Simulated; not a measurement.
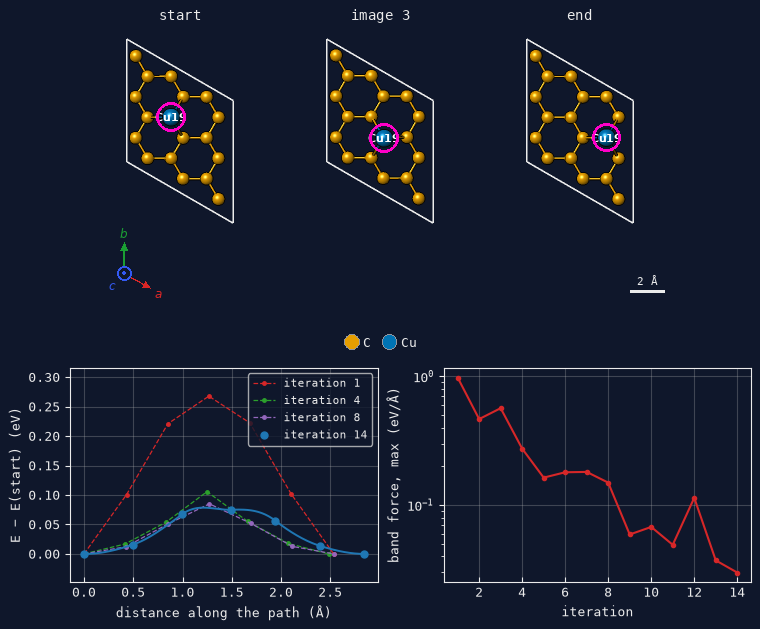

A search for the minimum-energy path of Cu on graphene monolayer (19 atoms in the cell) by the nudged elastic band. Images are numbered from 0 (start) to 6 (end). The plot follows the band through its iterations. The picture is a ball-and-stick view of the simulation cell, with the vacuum cut short (origin moved), seen along the c axis. The moving atom is ringed, with any periodic copies. Bonds to atoms that aren't drawn are left out.

Method: DFT r2SCAN, scalar-relativistic, plane waves, PAW.

Input
```yaml
crystal:
  lattice:
    - [7.398, 0.0, 0.0]
    - [-3.699, 6.406856, 0.0]
    - [0.0, 0.0, 12.0]
  atoms:
    - { symbol: C, position: [0.00806697, 0.00483236, 0.08062194], spin: 0.06 }
    - { symbol: C, position: [0.23005362, 0.11582359, 0.08088917] }
    - { symbol: C, position: [0.00883983, 0.33705725, 0.0840228], spin: 0.07 }
    - { symbol: C, position: [0.23046428, 0.44910136, 0.08147101], spin: -0.06 }
    - { symbol: C, position: [0.00883811, 0.67337202, 0.08409151], spin: 0.07 }
    - { symbol: C, position: [0.23045868, 0.78296357, 0.08152149], spin: -0.06 }
    - { symbol: C, position: [0.34104243, 0.00484986, 0.08065571], spin: 0.06 }
    - { symbol: C, position: [0.56287154, 0.11537464, 0.08144781], spin: -0.06 }
    - { symbol: C, position: [0.34104558, 0.33779125, 0.08064425], spin: 0.06 }
    - { symbol: C, position: [0.56286044, 0.44909168, 0.08143472], spin: -0.06 }
    - { symbol: C, position: [0.34139374, 0.67149493, 0.08165768], spin: 0.06 }
    - { symbol: C, position: [0.56338366, 0.78249667, 0.08148059] }
    - { symbol: C, position: [0.67439124, 0.00447936, 0.08162934], spin: 0.06 }
    - { symbol: C, position: [0.89676116, 0.11538213, 0.08143533], spin: -0.06 }
    - { symbol: C, position: [0.67248619, 0.33703005, 0.0840847], spin: 0.07 }
    - { symbol: C, position: [0.8967405, 0.44914203, 0.09087946] }
    - { symbol: C, position: [0.67437662, 0.67151462, 0.0816037], spin: 0.06 }
    - { symbol: C, position: [0.89675676, 0.78299224, 0.08144119], spin: -0.06 }
    - { symbol: Cu, position: [-0.10417043, 0.44989037, 0.261487], spin: 0.08 }
magnetization:
  spin_polarized: true
basis:
  ecutwfc: 500.0
kpoints:
  mp_grid: { grid: [2, 2, 1] }
hamiltonian:
  xc: r2scan
scf:
  occupations: { method: gaussian, width: 0.05 }
  lower_state_search: "off"
neb:
  images: 5
  f_tol: 0.03
  initial_path: idpp
  max_iterations: 15
  final_atoms:
    - { symbol: C, position: [0.00772457, 0.00447936, 0.08162934] }
    - { symbol: C, position: [0.23009449, 0.11538213, 0.08143533] }
    - { symbol: C, position: [0.00581952, 0.33703005, 0.0840847] }
    - { symbol: C, position: [0.23007383, 0.44914203, 0.09087946] }
    - { symbol: C, position: [0.00770995, 0.67151462, 0.0816037] }
    - { symbol: C, position: [0.23009009, 0.78299224, 0.08144119] }
    - { symbol: C, position: [0.3414003, 0.00483236, 0.08062194] }
    - { symbol: C, position: [0.56338695, 0.11582359, 0.08088917] }
    - { symbol: C, position: [0.34217316, 0.33705725, 0.0840228] }
    - { symbol: C, position: [0.56379761, 0.44910136, 0.08147101] }
    - { symbol: C, position: [0.34217144, 0.67337202, 0.08409151] }
    - { symbol: C, position: [0.56379201, 0.78296357, 0.08152149] }
    - { symbol: C, position: [0.67437576, 0.00484986, 0.08065571] }
    - { symbol: C, position: [0.89620487, 0.11537464, 0.08144781] }
    - { symbol: C, position: [0.67437891, 0.33779125, 0.08064425] }
    - { symbol: C, position: [0.89619377, 0.44909168, 0.08143472] }
    - { symbol: C, position: [0.67472707, 0.67149493, 0.08165768] }
    - { symbol: C, position: [0.89671699, 0.78249667, 0.08148059] }
    - { symbol: Cu, position: [0.2291629, 0.44989037, 0.261487] }
  order_check: false
```

Launched with:
```bash
dft run input.yaml --threads 4 --pin off --max-ram 10240MiB --backend cpu --events-out ev --progress --plain --runs-dir out
```

Q: How did the profile develop, and is the result final?

A: The run is converged, with reservations. The band converged in 14 iterations. The largest component of the band force went from 0.98 to 0.03 eV/Å. The climbing image converged on the top of the path. Its curvatures weren't checked. The first iteration put the highest image at 0.268 eV. The two ends have the same energy, and the highest point, image 3, lies 0.075 eV above the start.

Limits of the set-up: the k-point mesh may be coarse for a cell with partly filled bands; the periodic images lie only 7.4 Å apart, so the values are limited by the cell's size.

The run took 57 min on 4 threads of AMD EPYC 7B13 (Zen 3), with other jobs on the host, peak memory 7.1 GiB.
